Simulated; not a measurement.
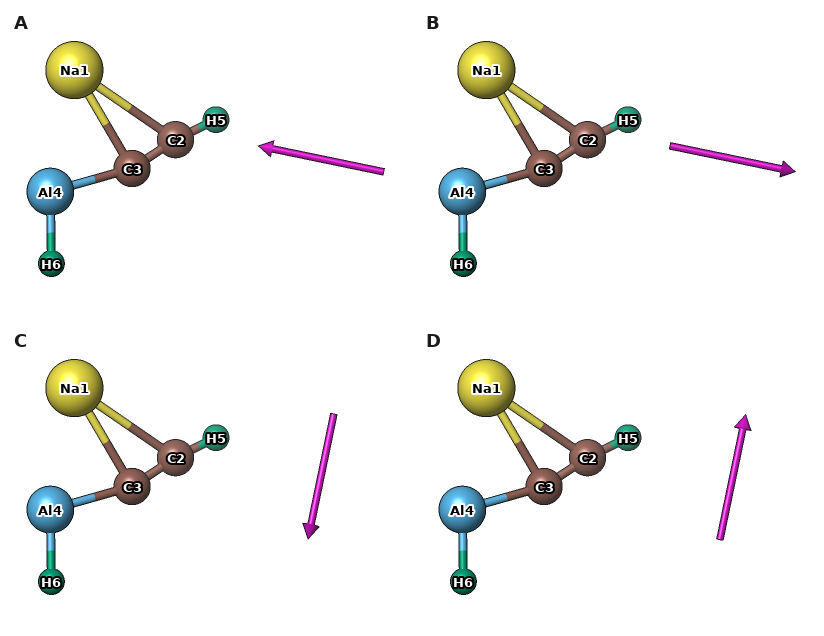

The same molecule four times, each with an arrow. The computed structure is the end point of a PBE0-D4/def2-TZVP optimisation. No frequency run is at hand to confirm it as a minimum. Level of theory: RKS PBE0-D4/def2-TZVP.

Which arrow points along the dipole moment, from the negative to the positive end?

D. The dipole moment is 7.05 D; it points from the side of H6 to the side of Na1 (the outermost atoms at the two ends).

The PBE0-D4/def2-TZVP run behind this (6 atoms in its input) took 31 s of wall time on 2 threads of Arm Neoverse V1. The host was shared with other jobs. The program was a development build.
